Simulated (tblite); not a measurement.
C5H7FSi: nudged elastic band

The run: nudged elastic band of C5H7FSi, SMILES FC1([SiH3])C=CC=C1. Method and program: GFN2-xTB climbing-image nudged elastic band, gas phase (tblite 0.8.0).

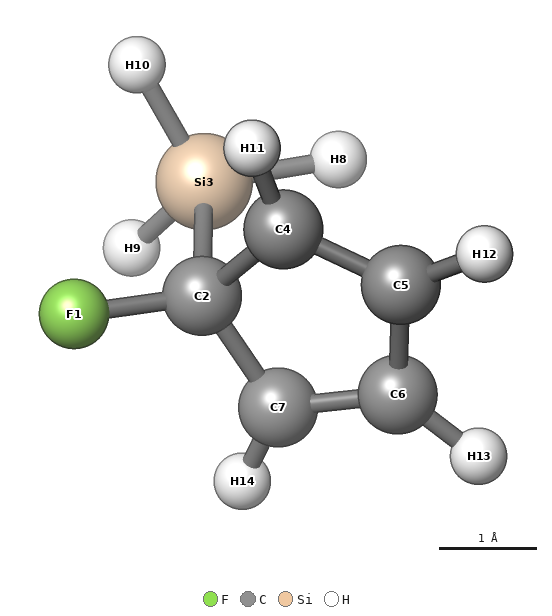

**Figure 1.** The input geometry (ball-and-stick view, seen at a tilt; atoms are numbered from 1 in the order of the input). Bond lengths as drawn: C–C 1.35 to 1.47 Å, C–F 1.38 Å, C–H 1.07 to 1.08 Å, C–Si 1.96 Å and H–Si 1.46 Å.

## Input file
```
{"job": {"xc": "GFN2-xTB", "basis": "xTB", "kind": "neb"}, "charge": 0, "multiplicity": 1}
F      1.158205     0.912174    -1.680466
C      0.400814     0.363346    -0.670131
Si     1.688467    -0.450263     0.562857
C     -0.384594     1.264019     0.184174
C     -1.544653     0.639573     0.486082
C     -1.624956    -0.592020    -0.243159
C     -0.514874    -0.736837    -1.000503
H      0.931534    -1.047845     1.656050
H      2.437661    -1.428976    -0.222055
H      2.571551     0.629904     0.997252
H     -0.032509     2.218691     0.524619
H     -2.305998     0.998381     1.154947
H     -2.454438    -1.274029    -0.190686
H     -0.276361    -1.522661    -1.690995
```

The first line tells a small driver script what to run in tblite; the rest is the geometry in Å.

Machine: 1 CPU thread, shared host.

Launched with:
```bash
OMP_NUM_THREADS=1 python <driver script> task.json out
```

## Output
```
image   E - E0 / eV
  0       0.0000
  1       0.0404
  2       0.2226
  3      -0.0194
  4      -0.2127
  5      -0.2956
  6      -0.3236
```

## Results in brief

```json
{"quantity": "outcome", "value": "converged"}
{"quantity": "forward barrier", "value": "0.223 eV"}
{"quantity": "wall time", "value": "3.1 s"}
{"quantity": "peak memory", "value": "0.19 GiB"}
```

Hardware used: one thread of Arm Neoverse V1. The machine was shared with other jobs.
